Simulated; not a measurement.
# Vibrations at Be_K in KBr (Fm-3m)

Aim: the vibrational modes that Be_K brings to KBr (Fm-3m) at charge +1. Model: a cell of 64 host atoms with 1 K taken out and 1 Be put in, relaxed beforehand.

Calculated with an electronic-structure code; plane-wave PAW DFT, PBE; finite-displacement force constants among the atoms nearest to a defect, the others at rest; PAW set soft_1.

## (1) Set-up

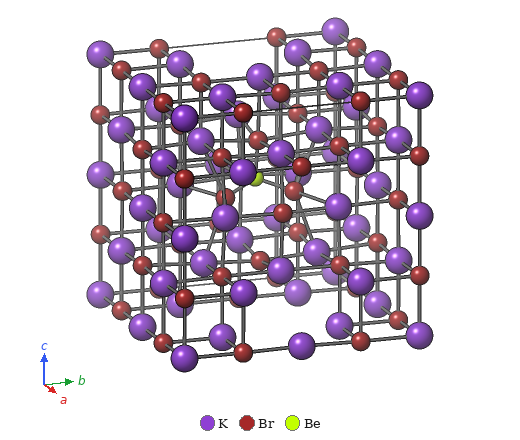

The starting structure, seen slightly off an axis (potassium purple, bromine red, beryllium green). Some periodic images of atoms are drawn too.

The cell holds 64 atoms: 31 K, 32 Br and 1 Be. Cell: a = 13.402 Å, b = 13.402 Å, c = 13.402 Å, α = 90.0°, β = 90.0°, γ = 90.0°. It derives from KBr (space group Fm-3m). Nearest the centre at fractional (0.500, 0.500, 0.500): Be57 at 1.07 Å, Br46 at 1.96 Å, Br62 at 1.96 Å, Br61 at 2.99 Å, Br31 at 2.99 Å, Br63 at 3.65 Å, Br53 at 3.66 Å, K59 at 4.64 Å. The cell carries charge +1.

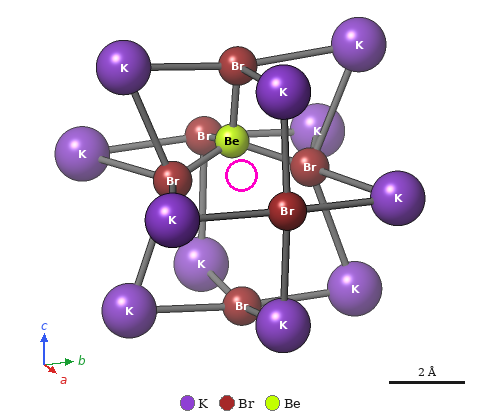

The atoms within 5 Å of the centre. A ring marks the centre wherever it is empty.

The cell's shortest repeat is 13.4 Å.

## (2) Vibrational modes, charge +1

Displacing only the atoms next to the defect is far cheaper than the whole cell and serves for modes that stay there; each atom costs up to six self-consistent solves.

The 5 atoms nearest to the defect's light atom are displaced in turn, the others stay at rest.

Contents of phon.qp1/input.yaml:

```yaml
crystal:
  lattice:
    - [13.40170262, 0.0, 0.0]
    - [0.0, 13.40170262, 0.0]
    - [0.0, 0.0, 13.40170262]
  atoms:
    - { symbol: K, position: [-0.0004486576, 1.850974e-05, 0.000303741] }
    - { symbol: K, position: [0.0016030744, 0.25077411556, 0.24967897179] }
    - { symbol: K, position: [0.25083074422, 1.912045e-05, 0.24928682363] }
    - { symbol: K, position: [0.24873982899, 0.24938530781, 0.002565272] }
    - { symbol: Br, position: [0.00215149433, 1.663422e-05, 0.25121118903] }
    - { symbol: Br, position: [-0.00021557561, 0.24999115836, 7.182989e-05] }
    - { symbol: Br, position: [0.25138730152, 2.053211e-05, 0.00077432095] }
    - { symbol: Br, position: [0.25476430144, 0.25011142105, 0.25582196401] }
    - { symbol: K, position: [0.00174508543, 2.374207e-05, 0.49944618621] }
    - { symbol: K, position: [-0.00270906721, 0.24938957287, 0.75111542754] }
    - { symbol: K, position: [0.24722380212, 2.889957e-05, 0.75262831219] }
    - { symbol: K, position: [0.25155595931, 0.24891279827, 0.50233693586] }
    - { symbol: Br, position: [-0.00092058119, 2.277719e-05, 0.74846728866] }
    - { symbol: Br, position: [0.00752579731, 0.24990716132, 0.50080580195] }
    - { symbol: Br, position: [0.26234825805, 1.656718e-05, 0.50110867561] }
    - { symbol: Br, position: [0.25022458569, 0.25016667995, 0.74963164518] }
    - { symbol: K, position: [-0.00331607394, 0.5000172943, 0.00317221578] }
    - { symbol: K, position: [0.00159852673, 0.74925863527, 0.24967516184] }
    - { symbol: K, position: [0.25974444179, 0.50001934696, 0.25016491291] }
    - { symbol: K, position: [0.24873341338, 0.75065593805, 0.00256684514] }
    - { symbol: Br, position: [0.00822872541, 0.50001840264, 0.25276248682] }
    - { symbol: Br, position: [-0.00021805667, 0.75004273554, 7.294801e-05] }
    - { symbol: Br, position: [0.24934596734, 0.50002034188, 0.00403683875] }
    - { symbol: Br, position: [0.25475430567, 0.7499289327, 0.25582017287] }
    - { symbol: K, position: [0.00766497063, 0.50000963547, 0.50073615504] }
    - { symbol: K, position: [-0.00271153406, 0.75065534461, 0.75112163872] }
    - { symbol: K, position: [0.23414929113, 0.50002440143, 0.76571023428] }
    - { symbol: K, position: [0.25151862516, 0.75112458774, 0.50234702223] }
    - { symbol: Br, position: [-0.00417846258, 0.50002090251, 0.7505118059] }
    - { symbol: Br, position: [0.00751417582, 0.75012946871, 0.50080579056] }
    - { symbol: Br, position: [0.27778523728, 0.50003506472, 0.5230820798] }
    - { symbol: Br, position: [0.25020553731, 0.74989333811, 0.74965083888] }
    - { symbol: K, position: [0.50040633371, 2.145619e-05, -0.00189585213] }
    - { symbol: K, position: [0.50209715408, 0.25946951489, 0.2404322542] }
    - { symbol: K, position: [0.75261975436, 1.352793e-05, 0.24723566999] }
    - { symbol: K, position: [0.75017783572, 0.25077384138, -0.00174697227] }
    - { symbol: Br, position: [0.5013283966, 8.27777e-06, 0.25463919011] }
    - { symbol: Br, position: [0.49904876532, 0.24990693392, -0.0076741696] }
    - { symbol: Br, position: [0.74864126124, 1.81373e-05, -0.00229719232] }
    - { symbol: Br, position: [0.74903909339, 0.24879263982, 0.25081329014] }
    - { symbol: K, position: [0.50462231439, -0.00020698081, 0.49522916342] }
    - { symbol: K, position: [0.49751769744, 0.24891290871, 0.74829659646] }
    - { symbol: K, position: [0.75056532565, 2.316156e-05, 0.74902477793] }
    - { symbol: K, position: [0.75941490732, 0.25947422954, 0.49775429366] }
    - { symbol: Br, position: [0.49874587067, 1.616112e-05, 0.73750666747] }
    - { symbol: Br, position: [0.49758635229, 0.35368489238, 0.50226036728] }
    - { symbol: Br, position: [0.745209724, 9.70089e-06, 0.49852718023] }
    - { symbol: Br, position: [0.74403389258, 0.2501137406, 0.74509164287] }
    - { symbol: K, position: [0.49912308263, 0.50000921532, -0.00780416182] }
    - { symbol: K, position: [0.50209654189, 0.74055350465, 0.24040839795] }
    - { symbol: K, position: [0.74771505757, 0.50001733577, 0.25214136699] }
    - { symbol: K, position: [0.75018144188, 0.74925939354, -0.00174286292] }
    - { symbol: Br, position: [0.50224316838, 0.50001475403, 0.22719341553] }
    - { symbol: Br, position: [0.49904847616, 0.75012582025, -0.00766086967] }
    - { symbol: Br, position: [0.74709761536, 0.50001918869, -0.00836826034] }
    - { symbol: Br, position: [0.74904352346, 0.75123671921, 0.25081028391] }
    - { symbol: Be, position: [0.44326144786, 0.50005618219, 0.55659071016] }
    - { symbol: K, position: [0.49751013898, 0.75112309795, 0.74833513368] }
    - { symbol: K, position: [0.74969000571, 0.50002155419, 0.74010990906] }
    - { symbol: K, position: [0.75944410468, 0.74055594282, 0.49775664655] }
    - { symbol: Br, position: [0.47677972355, 0.50003471951, 0.72207310163] }
    - { symbol: Br, position: [0.49756255126, 0.6464631529, 0.50228333056] }
    - { symbol: Br, position: [0.77266433209, 0.50001845947, 0.49761372146] }
    - { symbol: Br, position: [0.74403792498, 0.7499309809, 0.74510273312] }
  host:
    repeats: [2, 2, 2]
    atoms:
      - { symbol: K, position: [0.0, 0.0, 0.0] }
      - { symbol: K, position: [0.0, 0.5, 0.5] }
      # ... 6 more atoms of the perfect host
total_charge: 1
basis:
  ecutwfc: 420
  xc_grid: 2
hamiltonian:
  xc: pbe
  pseudopotentials: { kind: paw, paw: { folder: soft_1 } }
kpoints:
  mp_grid: { grid: [1, 1, 1] }
scf:
  occupations: { method: fermi_dirac, width: 0.01 }
  max_iter: 60
output: {}
checkpoint:
  read: "../qp1.relax_smeared.run"
  write: "../phon.qp1.run"
  compress: false
  write_wavefunctions: false
  write_every: 100000
phonons:
  supercell: [1, 1, 1]
  displaced_sites: [30, 45, 56, 60, 61]
```

Launch:

```console
$ dft run input.yaml --threads 4 --pin off --max-ram 7536MiB --backend cpu --events-out ev --progress --plain --runs-dir out
```

Numbers of over 12 decimals in the logs are rounded to 6 here.

The program printed:

```text
[... repeated set-up lines and file paths are left out, and long positions are rounded to six places ...]
Warning: the atoms were moved onto the symmetric positions of the space group found under crystal.symmetry.tolerance 1.0e-5 (fractional; [...]
Warning: checkpoint.read: the run can stay near the saved state's solution: 47 site(s) moved relative to the saved geometry (max |Δs| = 4.483e-6 fractional); [...]
Engine: dft, aarch64-unknown-linux-gnu
Pseudopotentials: kind: paw
Pseudopotential: K, paw, valence charge 9, recommended cutoff 420 eV (normal), soft_1/K.paw
Pseudopotential: Br, paw, valence charge 7, recommended cutoff 420 eV (normal), soft_1/Br.paw
Pseudopotential: Be, paw, valence charge 2, recommended cutoff 420 eV (normal), soft_1/Be.paw
Functional definition: PBE
  parameter kappa = 0.804
  parameter beta = 0.066725
  exchange = pbe_x(kappa = kappa, mu = beta*pi^2/3)
  correlation = pbe_c(beta = beta)
Crystal: 64 atoms, lattice volume = 2407.021 Å³
Basis set: ecut = 420 eV, 47089 PW (Γ), exchange–correlation on 180×180×180 points (8 copies of the dense FFT grid, shifted against one another)
Bands: 316, of which v1, the nominal top of the filled ones, is band 252 counted from 1 (251 counted from 0)
Symmetry: 2 space group operations
k-points: 1
Non-local potential: K, projectors of the file, l = 0: 3, l = 1: 2, l = 2: 2
Non-local potential: Br, projectors of the file, l = 0: 2, l = 1: 2, l = 2: 2
Non-local potential: Be, projectors of the file, l = 0: 2, l = 1: 2, l = 2: 1
PAW form: soft (Blöchl's): semilocal exchange-correlation on the pseudo side does not see the compensation charge
PAW one-centre angular grid: K, 110 points (default); XC on 64 Gauss nodes
PAW one-centre angular grid: Br, 110 points (default); XC on 64 Gauss nodes
PAW one-centre angular grid: Be, 110 points (default); XC on 64 Gauss nodes
Initial density: read from a saved state, or passed on in memory by an earlier SCF of this step, an earlier step, the calling program or the single point that the run made first, carried with its atoms to this geometry
Initial wavefunctions: pseudopotential atomic-orbital guess
Functional: x = pbe(κ = 0.804, μ = 0.219515), c = pbe(β = 0.066725)
iter 1 solved again at ethr=1.53e-8 eV; its pass at ethr=3.10e-3 eV (dr2=7.72e-5 eV) is discarded
SCF iter   1: F=—  HF=-136939.559475 eV  |F-HF|=—  |Δ(HF+E_count)|=         —  Δρ=5.76e-6  dr2=4.26e-7  ethr=1.53e-8  ⟨swp⟩=15.0  Hψ=3438  notcnv=0  defer=2
preconditioner: auto → Resta (q_TF=auto, 2.102 Å⁻¹)  ε∞=2.4  [insulator: Δε(μ)=3.941 eV  Ē_g=13.583 eV  σ=0.010 eV  W_gap=1.00  n_scr=388 (ndim 8)  ℏωp=15.9 eV  f_vac=0.093  D(μ)=0.00/eV (n_scr^D=0)  ε∞_Penn≈2.4]
SCF iter   2: F=—  HF=-136939.559647 eV  |F-HF|=—  |Δ(HF+E_count)|=   1.72e-4  Δρ=2.43e-6  dr2=1.12e-7  ethr=8.45e-11  ⟨swp⟩=4.0  Hψ=889  notcnv=0  defer=1
SCF iter   3: F=—  HF=-136939.559647 eV  |F-HF|=—  |Δ(HF+E_count)|=   1.35e-7  Δρ=1.60e-6  dr2=4.36e-8  ethr=2.22e-11  ⟨swp⟩=2.0  Hψ=584  notcnv=0  defer=2
SCF iter   4: F=—  HF=-136939.559647 eV  |F-HF|=—  |Δ(HF+E_count)|=   8.68e-8  Δρ=8.92e-7  dr2=1.26e-8  ethr=8.65e-12  ⟨swp⟩=2.0  Hψ=345  notcnv=0  defer=2
SCF iter   5: F=—  HF=-136939.559647 eV  |F-HF|=—  |Δ(HF+E_count)|=   4.20e-8  Δρ=1.96e-7  dr2=6.38e-10  ethr=2.51e-12  ⟨swp⟩=2.0  Hψ=476  notcnv=0  defer=2
SCF iter   6: F=-136939.559647 eV  HF=-136939.559647 eV  |F-HF|=1.16e-10  |Δ(HF+E_count)|=   1.92e-9  Δρ=4.58e-8  dr2=3.75e-11  ethr=1.00e-12  ⟨swp⟩=24.0  Hψ=1748  notcnv=0
SCF 1 converged in 6 iterations: F = -136939.559647 eV  dr2 = 3.75e-11
[...]
Symmetry: 1 space group operations
[...]
SCF 2 converged in 8 iterations: F = -136939.559635 eV  dr2 = 7.20e-13
[...]
SCF 3 converged in 10 iterations: F = -136939.559627 eV  dr2 = 2.67e-12
[...]
SCF 4 converged in 8 iterations: F = -136939.559624 eV  dr2 = 7.94e-13
[...]
SCF 5 converged in 10 iterations: F = -136939.559626 eV  dr2 = 1.54e-12
[...]
SCF 6 converged in 7 iterations: F = -136939.559635 eV  dr2 = 2.11e-12
[...]
SCF 7 converged in 10 iterations: F = -136939.559646 eV  dr2 = 3.09e-12
[...]
SCF 8 converged in 7 iterations: F = -136939.559636 eV  dr2 = 4.41e-12
[...]
SCF 9 converged in 10 iterations: F = -136939.559632 eV  dr2 = 1.59e-12
[...]
SCF 10 converged in 7 iterations: F = -136939.559635 eV  dr2 = 2.11e-12
[...]
SCF 11 converged in 10 iterations: F = -136939.559646 eV  dr2 = 2.96e-12
[...]
SCF 12 converged in 7 iterations: F = -136939.559632 eV  dr2 = 4.08e-12
[...]
SCF 13 converged in 10 iterations: F = -136939.559636 eV  dr2 = 1.40e-12
[...]
SCF 14 converged in 7 iterations: F = -136939.559632 eV  dr2 = 4.19e-12
[...]
SCF 15 converged in 10 iterations: F = -136939.559632 eV  dr2 = 3.31e-12
[...]
SCF 16 converged in 7 iterations: F = -136939.559640 eV  dr2 = 1.68e-12
[...]
SCF 17 converged in 10 iterations: F = -136939.559640 eV  dr2 = 2.95e-12
[...]
SCF 18 converged in 7 iterations: F = -136939.559640 eV  dr2 = 1.78e-12
[...]
SCF 19 converged in 10 iterations: F = -136939.559643 eV  dr2 = 5.08e-12
SCF converged after 6 iterations
Free energy (F): -136939.559647 eV
Harris-Foulkes:  -136939.559647 eV  (|F-HF|=1.16e-10)
Internal energy: -136939.559647 eV  (E = F + TS)
E sigma→0 (E₀):  -136939.559647 eV
Fermi energy:    2.930384 eV
--- Per-component energies (eV) ---
  E_band       = -4360.989099
  E_kinetic    = 12138.518304
  E_local      = -26574.215047  (includes V_loc(G=0)·N_el)
  E_nonlocal   = 2036.124022
  E_hartree    = 8879.850438
  E_xc         = -10534.968940
  E_vxc        = -8649.644793  (∫ρ·V_xc dr)
  E_paw        = -98336.193704  (= ΣΔE_a)
  E_vpaw       = -1071.472283  (= ΣTr[D̂ρ^β])
  E_aug_tail   = -0.000185  (compensation charges beyond the density's cutoff)
  E_ewald      = -24548.674535
  E_smearing   = -0.000000  (= −TS)
  E_closure    = 0.000000  (closes the sum)
  E_deformation_potential = 8.861540  (in the stress; not in F)
  Σ components = -136939.559647   (vs F -136939.559647, Δ=0.00e0)
--- Forces (eV/Å), atoms counted from 1 ---
  atom   1  K     -0.00025909    -0.00000515     0.00025909
  atom   2  K      0.00030071    -0.00052573    -0.00008451
  [... 16 atoms left out ...]
  atom  19  K      0.00072793     0.00000350     0.00068839
  [... 11 atoms left out ...]
  atom  31  Br     0.00003390     0.00017896    -0.00061759
  [... 14 atoms left out ...]
  atom  46  Br    -0.00226047    -0.00091067     0.00226047
  [... 4 atoms left out ...]
  atom  51  K      0.00030663    -0.00006442    -0.00030663
  [... 1 atom left out ...]
  atom  53  Br     0.00059603     0.00003864    -0.00051360
  [... 3 atoms left out ...]
  atom  57  Be     0.00160860    -0.00030666    -0.00160860
  [... 1 atom left out ...]
  atom  59  K     -0.00068839     0.00000350    -0.00072793
  [... 1 atom left out ...]
  atom  61  Br     0.00061759     0.00017896    -0.00003390
  atom  62  Br    -0.00228586     0.00070516     0.00228586
  atom  63  Br     0.00051360     0.00003864    -0.00059603
  [... 1 atom left out ...]
  max |Σ_I F_I| component: 2.33e-5 eV/Å
--- Band table (eV) ---
  k-point 0: bands = ["-27.7504", "-27.3364", "-27.3364", "-27.3356", [... 308 left out ...] "8.3074", "8.4630", "8.4856", "8.5592"]
--- Phonons: 18 displaced members + reference (amplitude 0.0025 Å, Σ member SCF iterations 155) ---
  symmetry images taken by strict's conditions (phonons.symmetry_images: auto; settled by no image being taken that strict refuses)
  force constants formed among 5 of 64 sites (Br 30, Br 45, Be 56, Br 60, Br 61); the other 59 at rest. The modes move the named sites alone.
  the frequencies, the zero-point energy and the sums are of the block with the acoustic sum rule laid on its rows. Row sums over every site: 5.0e-4 eV/Å² at the most
  transpose residual: 3.7e-5 eV/Å²
  largest component of a force at the reference: 2.3e-3 eV/Å on a named site, 1.3e-3 eV/Å on a site at rest
  frequencies among the named sites at Γ of the cell (cm⁻¹): 37.61 43.04 44.07 53.06 53.68 56.78 74.97 97.41 102.43 117.13 121.42 164.74 399.94 401.45 471.15
  unstable modes among the named sites: 0
  frequencies as built, with no sum rule (cm⁻¹): 37.62 43.03 44.07 53.06 53.68 56.77 74.97 97.41 102.43 117.13 121.42 164.74 399.93 401.44 471.15
  zero-point energy: 0.138792 eV/cell   skipped modes (ω ≤ 0): 0
  not written: the harmonic force-constant file, the file of eigenvectors (these modes' are written with the force constants), the density of states and the dispersion, which are of every site
```

The job ended after 4.8 min (4 threads of Arm Neoverse V2, shared host; peak memory 2.5 GiB).

Frequencies (cm⁻¹): 38, 43, 44, 53, 54, 57, 75, 97, 102, 117, 121, 165, 400, 401, 471.

The highest modes, neighbours within 0.3 cm⁻¹ together, with the atoms that hold the largest share of the mass-weighted motion:

```csv
mode (cm⁻¹),modes,mostly on,share
471,1,Be57,0.96
401,1,Be57,0.96
400,1,Be57,0.96
165,1,4 Br atoms,1.00
121,1,4 Br atoms,0.99
117,1,4 Br atoms,0.99
102,1,4 Br atoms,0.99
97,1,4 Br atoms,1.00
75,1,4 Br atoms,1.00
57,1,2 Br atoms,0.96
54,1,4 Br atoms,0.99
53,1,4 Br atoms,1.00
```

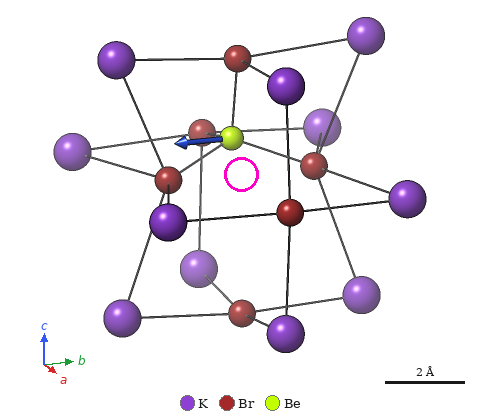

Displacements in the mode at 471 cm⁻¹; arrows are exaggerated. A ring marks the centre wherever it is empty.

## (3) Summary of results

| Item | Value |
| --- | --- |
| atoms displaced | 5 |
| highest modes | 471, 401, 400, 165 cm⁻¹ |
| highest mode lies on | Be57, share 0.96 |

The highest mode among the displaced atoms lies at 471 cm⁻¹, with a share of 0.96 on Be57. More than 3 % above the host's highest zone-centre mode (152 cm⁻¹, from a linear-response run of the host's unit cell, which may be at another functional or a lower cutoff, so it is good to some per cent) lie 471 cm⁻¹ (Be57), 401 cm⁻¹ (Be57), 400 cm⁻¹ (Be57), 165 cm⁻¹ (4 Br atoms). A mode above the host's spectrum can't spread into the crystal, and holding atoms can only lower the highest mode, so that one is local unless the host has higher modes off the zone centre. In the relaxed cell the nearest neighbours of Be57 are Br46 at 2.22 Å, Br62 at 2.22 Å and Br31 at 2.26 Å. Limits: harmonic modes at zero temperature, the far atoms held, one cell of 64 atoms sampled at the zone centre, and PBE's own bond lengths, which move frequencies by a few per cent.

[Logs are printed without paths, hosts, clocks, repeated set-up lines and the standing remarks that a program may print on its own settings, such as how far it seeks lower states.]

[Hosts, paths, dates, database ids (printed as entryN), source tags and the programs' standing remarks are cut or masked in the printed files.]

[For some hosts the program warned that the k-mesh of the response run may be too coarse for force constants and the static dielectric constant; such warnings are not shown here.]
